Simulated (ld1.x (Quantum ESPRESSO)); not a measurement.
# A PAW potential for niobium, from input to tests

Aim: build the potential from the settings below, then test how well it stands in for the atom: other configurations, scattering, ghost states and the plane-wave cutoff that it needs.

The numbers are computed with ld1.x (Quantum ESPRESSO) 7.5 (PBE, scalar-relativistic, spin-unpolarised reference atom).

## (1) Starting point

The settings as typed:

| Property | Result |
| --- | --- |
| element | niobium (Nb, Z = 41) |
| type | PAW |
| frozen core | [Ar] 3d10 4s2 |
| valence charge | 11 |
| reference configuration | 4p6 4d4 5s0 5p0 (charge +1) |
| partial waves | 5s (bound, empty): rcut 2.55, rcutus 3.10 bohr; 5s channel at -0.35 Ry: rcut 2.55, rcutus 3.10 bohr; 4p (bound): rcut 2.25, rcutus 2.45 bohr; 5p (bound, empty): rcut 2.25, rcutus 2.45 bohr; 4d (bound): rcut 2.25, rcutus 2.55 bohr; 4d channel at -0.1 Ry: rcut 2.25, rcutus 2.55 bohr |
| local potential | all-electron potential smoothed inside 1.85 bohr (lloc = -2) |
| core correction | Bessel-smoothed model core inside 1.65 bohr |
| augmentation charge | PSQ, inside the norm-conserving radii |

## (2) Generating the potential

Nb.in reads:

```
 &input
   title='Nb', zed=41., rel=1, dft='PBE', iswitch=3,
   config='[Kr] 4d4 5s0 5p0',
   nld=3, rlderiv=3.35, eminld=-5.0, emaxld=5.0, deld=0.02
 /
 &inputp
   pseudotype=3, lpaw=.true., tm=.true., lloc=-2, rcloc=1.85,
   nlcc=.true., new_core_ps=.true., rcore=1.65,
   which_augfun='PSQ', rmatch_augfun_nc=.true.,
   file_pseudopw='Nb.UPF', file_wfcaegen='ae.wfc', file_wfcncgen='nc.wfc', file_beta='beta', file_chi='chi', file_wfcusgen='us.wfc'
 /
6
5S  1  0   0.00   0.00  2.55  3.10  0.0
5S  1  0   0.00  -0.35  2.55  3.10  0.0
4P  2  1   6.00   0.00  2.25  2.45  0.0
5P  3  1   0.00   0.00  2.25  2.45  0.0
4D  3  2   4.00   0.00  2.25  2.55  0.0
4D  3  2   0.00  -0.10  2.25  2.55  0.0
 &test
   configts(1)='4p6 4d4 5s0 5p0'
 /
```

Run with:

```sh
$ ld1.x < Nb.in > Nb.out
```

The output, Nb.out (without the banner and most projector matrices):

```text
     Program LD1 v.7.5
     --------------------------- All-electron run ----------------------------

     Nb
     scalar relativistic calculation

     atomic number is 41.00
     dft =PBE   lsd =0 sic =0 latt =0  beta=0.20 tr2=1.0E-14
     Exchange-correlation= PBE
                           (   1   4   3   4   0   0   0)
     mesh =1227 r(mesh) = 100.62774 a.u. xmin = -7.00 dx = 0.01250
     1 Ry =  13.60569312 eV, c = 137.03599908

     n l     nl                  e(Ry)          e(Ha)          e(eV)
     1 0     1S 1( 2.00)     -1382.8786      -691.4393    -18815.0222
     2 0     2S 1( 2.00)      -193.8288       -96.9144     -2637.1756
     2 1     2P 1( 6.00)      -173.1196       -86.5598     -2355.4125
     3 0     3S 1( 2.00)       -32.7295       -16.3647      -445.3069
     3 1     3P 1( 6.00)       -25.9594       -12.9797      -353.1951
     4 0     4S 1( 2.00)        -4.7633        -2.3816       -64.8076
     4 1     4P 1( 6.00)        -3.0113        -1.5057       -40.9712
     3 2     3D 1(10.00)       -14.8935        -7.4468      -202.6366
     4 2     4D 1( 4.00)        -0.6842        -0.3421        -9.3084
     5 0     5S 1( 0.00)        -0.6924        -0.3462        -9.4211
     5 1     5P 1( 0.00)        -0.4228        -0.2114        -5.7521

     final scf error:  4.8E-15 reached in  28 iterations

     Etot =   -7638.741336 Ry,   -3819.370668 Ha, -103930.370459 eV

     Ekin =    7865.119015 Ry,    3932.559508 Ha,  107010.395696 eV
     Encl =  -18384.751595 Ry,   -9192.375797 Ha, -250137.288338 eV
     Eh   =    3117.980844 Ry,    1558.990422 Ha,   42422.290526 eV
     Exc  =    -237.089600 Ry,    -118.544800 Ha,   -3225.768344 eV

     normalization and overlap integrals

     s(1S/1S) =  1.000000  <r> =   0.0361  <r2> =    0.0018  r(max) =   0.0235
     s(2S/2S) =  1.000000  <r> =   0.1580  <r2> =    0.0294  r(max) =   0.1335
     s(2P/2P) =  1.000000  <r> =   0.1377  <r2> =    0.0232  r(max) =   0.1066
     s(3S/3S) =  1.000000  <r> =   0.4432  <r2> =    0.2251  r(max) =   0.3961
     s(3P/3P) =  1.000000  <r> =   0.4458  <r2> =    0.2314  r(max) =   0.3912
     s(4S/4S) =  1.000000  <r> =   1.1603  <r2> =    1.5275  r(max) =   1.0371
     s(4P/4P) =  1.000000  <r> =   1.3043  <r2> =    1.9541  r(max) =   1.1179
     s(3D/3D) =  1.000000  <r> =   0.4330  <r2> =    0.2261  r(max) =   0.3325
     s(4D/4D) =  1.000000  <r> =   2.0604  <r2> =    5.2207  r(max) =   1.4902
     s(5S/5S) =  1.000000  <r> =   3.3981  <r2> =   13.0836  r(max) =   2.9269
     s(5P/5P) =  1.000000  <r> =   4.3389  <r2> =   21.3876  r(max) =   3.7115

     ------------------------ End of All-electron run ------------------------

     --------------------- Generating PAW atomic setup --------------------

      Generating local potential from pseudized AE potential:
      Matching radius rcloc =   1.8500
      Enforcing V''(0)=0 (lloc=-2)

      Local pseudo, rcloc= 1.843 Estimated cut-off energy=     9.42 Ry

      Computing core charge for nlcc:

       r > 1.67 : true rho core
      Core charge pseudized with two Bessel functions
      Integrated core pseudo-charge :   2.97
      Wfc-us  5S rcutus= 3.116  Estimated cut-off energy=     4.69 Ry
      Wfc-us  5S rcutus= 3.116  Estimated cut-off energy=     5.27 Ry
      Wfc-us  4P rcutus= 2.426  Estimated cut-off energy=    14.83 Ry
      Wfc-us  5P rcutus= 2.426  Estimated cut-off energy=    28.01 Ry
      Wfc-us  4D rcutus= 2.551  Estimated cut-off energy=    17.83 Ry
      Wfc-us  4D rcutus= 2.551  Estimated cut-off energy=    23.72 Ry

     Required augmentation: PSQ   radius:    3.100000

     Q pseudized with Bessel functions
     Expected ecutrho=      91.2903 due to l1=  2   l2=  2

     Estimated PAW energy = -298.561740 Ryd

     The PAW screened D coefficients
     0.95831     0.79527     0.00000     0.00000     0.00000     0.00000
     0.79527     0.66097     0.00000     0.00000     0.00000     0.00000
     0.00000     0.00000    -1.93589     0.24627     0.00000     0.00000
     0.00000     0.00000     0.24627    -0.32736     0.00000     0.00000
     0.00000     0.00000     0.00000     0.00000    -0.48011    -0.28619
     0.00000     0.00000     0.00000     0.00000    -0.28619    -0.17354

     The PAW descreened D coefficients (US)
     0.57492     0.44609     0.00000     0.00000     0.00000     0.00000
     0.44609     0.34533     0.00000     0.00000     0.00000     0.00000
     0.00000     0.00000     2.21216    -0.78210     0.00000     0.00000
     0.00000     0.00000    -0.78210    -2.73018     0.00000     0.00000
     0.00000     0.00000     0.00000     0.00000     2.08083     0.83090
     0.00000     0.00000     0.00000     0.00000     0.83090     0.65831

     ------------------- End of pseudopotential generation -------------------

     [... the all-electron block is printed once more ...]


     Computing logarithmic derivative in   3.33742
     Computing logarithmic derivative in   3.33742
     Computing the partial wave expansion
     R is outside the sphere for l=    0 j= 0.00
     R is outside the sphere for l=    0 j= 0.00
     R is outside the sphere for l=    1 j= 0.00
     R is outside the sphere for l=    1 j= 0.00
     R is outside the sphere for l=    2 j= 0.00
     R is outside the sphere for l=    2 j= 0.00

     ---------------------- Testing the pseudopotential ----------------------

     Nb
     scalar relativistic calculation

     atomic number is 41.00   valence charge is 11.00
     dft = SLA  PW   PBX  PBC   lsd =0 sic =0 latt =0  beta=0.20 tr2=1.0E-14
     mesh =1227 r(mesh) = 100.62774 xmin = -7.00 dx = 0.01250

     n l     nl             e AE (Ry)        e PS (Ry)    De AE-PS (Ry)
     2 1     4P   1( 6.00)       -3.01133       -3.01133        0.00000
     3 2     4D   1( 4.00)       -0.68415       -0.68415        0.00000
     1 0     5S   1( 0.00)       -0.69244       -0.69244        0.00000
     3 1     5P   1( 0.00)       -0.42277       -0.42277       -0.00000

     eps = 1.3E-15  iter =  3

     Etot =   -7638.741336 Ry,   -3819.370668 Ha, -103930.370459 eV
     Etotps =  -298.561740 Ry,    -149.280870 Ha,   -4062.139408 eV

     Ekin =     122.436591 Ry,      61.218295 Ha,    1665.834679 eV
     Encl =    -241.412932 Ry,    -120.706466 Ha,   -3284.590264 eV
     Ehrt =      57.504201 Ry,      28.752101 Ha,     782.384516 eV
     Ecxc =    -237.089600 Ry,    -118.544800 Ha,   -3225.768339 eV
     (Ecc =      -3.072270 Ry,      -1.536135 Ha,     -41.800365 eV)

     ---------------------- End of pseudopotential test ----------------------
```

It took 6.1 s on 1 thread of AMD EPYC 7R43, shared host. This counts the later configuration tests of the new file too.

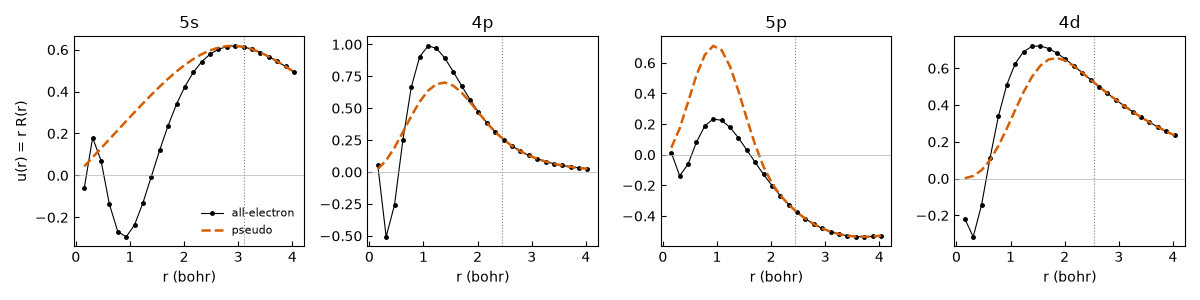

Bound waves of the atom and their pseudo partners (5s, 4p, 5p, 4d), with the matching radii dotted. The curves join 26 sampled radii, too few to resolve the innermost nodes.

## (3) Configuration tests

Nb.test.in reads:

```
 &input
   title='Nb', zed=41., rel=1, dft='PBE', iswitch=2,
   config='[Kr] 4d4 5s0 5p0'
 /
 &test
   file_pseudo='Nb.UPF', nconf=8,
   configts(1)='4p6 4d4 5s0 5p0',
   configts(2)='4p6 4d4 5s1 5p0',
   configts(3)='4p6 4d3 5s0 5p0',
   configts(4)='4p6 4d2 5s0 5p0',
   configts(5)='4p6 4d3 5s2 5p0',
   configts(6)='4p6 4d3 5s1 5p1',
   configts(7)='4p6 4d5 5s0 5p0',
   configts(8)='4p6 4d4.5 5s0.5 5p0'
 /
```

Run with:

```sh
$ ld1.x < Nb.test.in > Nb.test.out
```

Nb.test.out, the pseudopotential blocks, each with the warnings that came before it:

```text
     ---------------------- Testing the pseudopotential ----------------------

     Nb
     scalar relativistic calculation

     atomic number is 41.00   valence charge is 11.00
     dft =SLA  PW   PBX  PBC   lsd =0 sic =0 latt =0  beta=0.20 tr2=1.0E-14
     mesh =1227 r(mesh) = 100.62774 xmin = -7.00 dx = 0.01250

     n l     nl             e AE (Ry)        e PS (Ry)    De AE-PS (Ry)
     2 1     4P   1( 6.00)       -3.01133       -3.01133        0.00000
     3 2     4D   1( 4.00)       -0.68415       -0.68415        0.00000
     1 0     5S   1( 0.00)       -0.69244       -0.69244        0.00000
     3 1     5P   1( 0.00)       -0.42277       -0.42277       -0.00000

     eps = 1.3E-15  iter =  3

     Etot =   -7638.741336 Ry,   -3819.370668 Ha, -103930.370459 eV
     Etotps =  -298.561740 Ry,    -149.280870 Ha,   -4062.139408 eV

     Ekin =     122.436591 Ry,      61.218295 Ha,    1665.834679 eV
     Encl =    -241.412932 Ry,    -120.706466 Ha,   -3284.590264 eV
     Ehrt =      57.504201 Ry,      28.752101 Ha,     782.384516 eV
     Ecxc =    -237.089600 Ry,    -118.544800 Ha,   -3225.768339 eV
     (Ecc =      -3.072270 Ry,      -1.536135 Ha,     -41.800365 eV)

     ---------------------- End of pseudopotential test ----------------------

     ---------------------- Testing the pseudopotential ----------------------

     Nb
     [...]
     n l     nl             e AE (Ry)        e PS (Ry)    De AE-PS (Ry)
     2 1     4P   1( 6.00)       -2.53723       -2.53645       -0.00078
     3 2     4D   1( 4.00)       -0.22345       -0.22304       -0.00041
     1 0     5S   1( 1.00)       -0.29265       -0.29285        0.00019
     3 1     5P   1( 0.00)       -0.08164       -0.08185        0.00021

     eps = 2.6E-15  iter = 16

     Etot =   -7639.229153 Ry,   -3819.614576 Ha, -103937.007546 eV
     Etotps =  -299.049714 Ry,    -149.524857 Ha,   -4068.778636 eV
     dEtot_ae =      -0.487817 Ry
     dEtot_ps =      -0.487974 Ry,   Delta E=       0.000157 Ry

     [...]
     ---------------------- End of pseudopotential test ----------------------

     ---------------------- Testing the pseudopotential ----------------------

     Nb
     [...]
     n l     nl             e AE (Ry)        e PS (Ry)    De AE-PS (Ry)
     2 1     4P   1( 6.00)       -3.81260       -3.81455        0.00195
     3 2     4D   1( 3.00)       -1.40379       -1.40488        0.00108
     1 0     5S   1( 0.00)       -1.24362       -1.28439        0.04077  !
     3 1     5P   1( 0.00)       -0.89815       -0.90054        0.00240

     eps = 7.9E-15  iter =  9

     Etot =   -7637.709395 Ry,   -3818.854697 Ha, -103916.330190 eV
     Etotps =  -297.529444 Ry,    -148.764722 Ha,   -4048.094308 eV
     dEtot_ae =       1.031941 Ry
     dEtot_ps =       1.032296 Ry,   Delta E=      -0.000355 Ry

     [...]
     ---------------------- End of pseudopotential test ----------------------

     BEWARE! Errors in PS-KS equations
     Warning: n=1, l=0 expected 0 nodes, found 3
     Warning: n=2, l=1 expected 0 nodes, found 1
     Warning: n=3, l=1 expected 1 nodes, found 2
     ---------------------- Testing the pseudopotential ----------------------

     Nb
     [...]
     n l     nl             e AE (Ry)        e PS (Ry)    De AE-PS (Ry)
     2 1     4P   1( 6.00)       -4.75007       -4.75007        0.00000
     3 2     4D   1( 2.00)       -2.24874       -2.30131        0.05257  !
     1 0     5S   1( 0.00)       -1.87832       -1.87832        0.00000
     3 1     5P   1( 0.00)       -1.46106       -1.46106        0.00000

     eps = 2.1E-20  iter =  4

     Etot =   -7635.892190 Ry,   -3817.946095 Ha, -103891.605858 eV
     Etotps =  -255.447912 Ry,    -127.723956 Ha,   -3475.545901 eV
     dEtot_ae =       2.849146 Ry
     dEtot_ps =      43.113828 Ry,   Delta E=     -40.264682 Ry

     [...]
     ---------------------- End of pseudopotential test ----------------------

     ---------------------- Testing the pseudopotential ----------------------

     Nb
     [...]
     n l     nl             e AE (Ry)        e PS (Ry)    De AE-PS (Ry)
     2 1     4P   1( 6.00)       -2.70592       -2.64113       -0.06479  !
     3 2     4D   1( 3.00)       -0.34067       -0.30711       -0.03356  !
     1 0     5S   1( 2.00)       -0.34423       -0.34716        0.00293
     3 1     5P   1( 0.00)       -0.10730       -0.11470        0.00740  !

     eps = 6.2E-15  iter = 32

     Etot =   -7639.267089 Ry,   -3819.633544 Ha, -103937.523696 eV
     Etotps =  -299.097766 Ry,    -149.548883 Ha,   -4069.432423 eV
     dEtot_ae =      -0.525753 Ry
     dEtot_ps =      -0.536027 Ry,   Delta E=       0.010274 Ry

     [...]
     ---------------------- End of pseudopotential test ----------------------

     ---------------------- Testing the pseudopotential ----------------------

     Nb
     [...]
     n l     nl             e AE (Ry)        e PS (Ry)    De AE-PS (Ry)
     2 1     4P   1( 6.00)       -2.80161       -2.62147       -0.18014  !
     3 2     4D   1( 3.00)       -0.42590       -0.32351       -0.10239  !
     1 0     5S   1( 1.00)       -0.40176       -0.39691       -0.00484
     3 1     5P   1( 1.00)       -0.15257       -0.16352        0.01095  !

     eps = 8.1E-15  iter = 45

     Etot =   -7639.024018 Ry,   -3819.512009 Ha, -103934.216552 eV
     Etotps =  -298.862959 Ry,    -149.431479 Ha,   -4066.237704 eV
     dEtot_ae =      -0.282683 Ry
     dEtot_ps =      -0.301219 Ry,   Delta E=       0.018537 Ry

     [...]
     ---------------------- End of pseudopotential test ----------------------

     ---------------------- Testing the pseudopotential ----------------------

     Nb
     [...]
     n l     nl             e AE (Ry)        e PS (Ry)    De AE-PS (Ry)
     2 1     4P   1( 6.00)       -2.41238       -2.41232       -0.00006
     3 2     4D   1( 5.00)       -0.14045       -0.14046        0.00001
     1 0     5S   1( 0.00)       -0.25480       -0.25507        0.00027
     3 1     5P   1( 0.00)       -0.06511       -0.06526        0.00015

     eps = 8.0E-15  iter = 14

     Etot =   -7639.135845 Ry,   -3819.567922 Ha, -103935.738028 eV
     Etotps =  -298.956190 Ry,    -149.478095 Ha,   -4067.506185 eV
     dEtot_ae =      -0.394509 Ry
     dEtot_ps =      -0.394451 Ry,   Delta E=      -0.000058 Ry

     [...]
     ---------------------- End of pseudopotential test ----------------------

     ---------------------- Testing the pseudopotential ----------------------

     Nb
     [...]
     n l     nl             e AE (Ry)        e PS (Ry)    De AE-PS (Ry)
     2 1     4P   1( 6.00)       -2.46890       -2.46920        0.00030
     3 2     4D   1( 4.50)       -0.17735       -0.17739        0.00004
     1 0     5S   1( 0.50)       -0.27163       -0.27159       -0.00003
     3 1     5P   1( 0.00)       -0.07193       -0.07193        0.00000

     eps = 7.6E-15  iter = 18

     Etot =   -7639.188137 Ry,   -3819.594068 Ha, -103936.449496 eV
     Etotps =  -299.008579 Ry,    -149.504289 Ha,   -4068.218967 eV
     dEtot_ae =      -0.446801 Ry
     dEtot_ps =      -0.446839 Ry,   Delta E=       0.000038 Ry

     [...]
     ---------------------- End of pseudopotential test ----------------------
```

1 test gave no usable energy difference (4p6 4d2 5s0 5p0).

Excitation and ionisation energies from 4p6 4d4 5s0 5p0, with the error of the potential.

| valence configuration | charge | ΔE all-electron (eV) | error AE − PS (meV) |
| --- | --- | --- | --- |
| 4p6 4d4 5s1 5p0 | 0 | -6.637 | +2.1 |
| 4p6 4d3 5s0 5p0 | +2 | 14.040 | -4.8 |
| 4p6 4d3 5s2 5p0 | 0 | -7.153 | +140 |
| 4p6 4d3 5s1 5p1 | 0 | -3.846 | +252 |
| 4p6 4d5 5s0 5p0 | 0 | -5.368 | -0.8 |
| 4p6 4d4.5 5s0.5 5p0 | 0 | -6.079 | +0.5 |

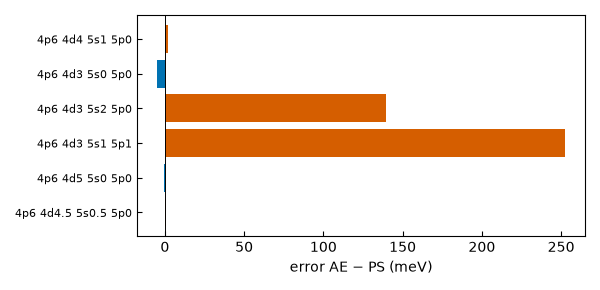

Error of the potential in each test configuration.

## (4) Logarithmic derivatives

Taken from the files of the generation run. The phase is arctan(r·u′/u) with u = r·R, unwrapped, with energies in Ry. A pole is an energy at which the radial function vanishes at the test radius. The pseudo phase is shifted by a multiple of π to meet the all-electron one at the reference energy. Levels narrower than the energy grid can be missing from the poles. The last column is the largest difference on the grid between −1 and +1 Ry.

| channel | radius (bohr) | reference (Ry) | poles AE | poles PS | window around the reference with phases within 0.05 rad (Ry) | largest difference near zero (rad) |
| --- | --- | --- | --- | --- | --- | --- |
| s | 3.34 | -0.69 | -4.76, 0.48 | 0.49 | -4.7 to 2.7 | 0.001 |
| p | 3.34 | -0.42 | -2.99, 1.33 | -2.99, 1.26 | below 2.3 | 0.007 |
| d | 3.34 | -0.68 | -0.47, 2.98 | -0.47, 3.01 | below 4.9 | 0.002 |

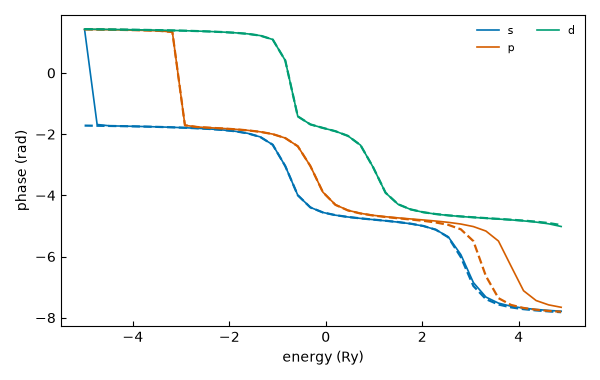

All-electron (solid) and pseudo (dashed) phases against energy.

## (5) Cutoff and ghost test in a Bessel basis

This step uses the generator's waves and projectors in a separate script. Basis: spherical Bessel functions vanishing at 20 bohr, q² up to the cutoff; potential fixed at the reference.

All-electron valence levels (Ry): 5s -0.6924, 4p -3.0113, 5p -0.4228, 4d -0.6842. The lowest levels of each channel (Ry) by cutoff; the last column sums, over occupied levels, occupation times the distance from the level at 400 Ry. A positive value at high cutoff is not a bound level.

```csv
cutoff (Ry),s #1,p #1,p #2,d #1,f #1,Σ f·Δε (mRy)
8,-0.6924,-2.9805,-0.3594,-0.6175,-0.0609,451.5
12,-0.6924,-3.0087,-0.3741,-0.6779,-0.0609,40.8
15,-0.6924,-3.0109,-0.3918,-0.6831,-0.0609,6.7
21,-0.6925,-3.0111,-0.4190,-0.6839,-0.0609,2.3
25,-0.6925,-3.0113,-0.4220,-0.6841,-0.0609,0.7
35,-0.6925,-3.0113,-0.4226,-0.6841,-0.0609,0.2
400,-0.6925,-3.0113,-0.4228,-0.6842,-0.0609,0.0
```

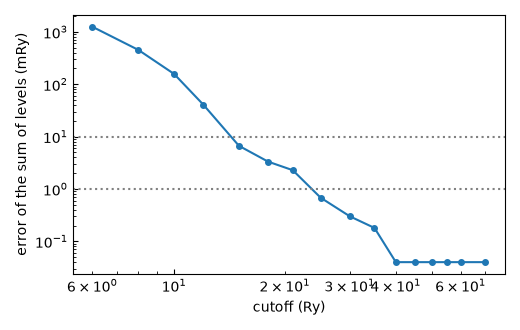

Occupation-weighted error of the valence levels against the cutoff; the dotted lines mark 10 and 1 mRy.

The sum stays within 10 mRy from 15 Ry and within 1 mRy from 25 Ry. The sum leaves out empty levels, which can need more. Ghost test: no level below the all-electron spectrum of its channel (s, p, d, f tested).

## (6) Summary of results

```
                                                quantity                                            value
               cutoffs for 10 and 1 mRy, occupied levels                                  15 Ry and 25 Ry
                                            bound ghosts                                       none found
                            largest test error (AE − PS)  +252 meV, for 4p6 4d3 5s1 5p1 (1 test unsolved)
largest phase difference near zero energy, channels read                                        0.007 rad
         lowest eigenvalue of the overlap (Bessel basis)                                        0.108 (p)
               density cutoff estimated by the generator                                            91 Ry
```

The worst unpolarised test, 4p6 4d3 5s1 5p1, is off by 252 meV on 3.8 eV; by total energies transferability rates as poor. Of the tests 1 gave no usable energy difference, which is a warning in itself. The potential is soft on the atom at that tolerance: the looser tolerance needs 15 Ry. That counts occupied waves only; other projectors can need more. It is free of bound ghosts as far as tested. Near zero energy the phases of the channels with partial waves agree within 0.007 rad. These are tests on the free atom; a crystal test is still owed.
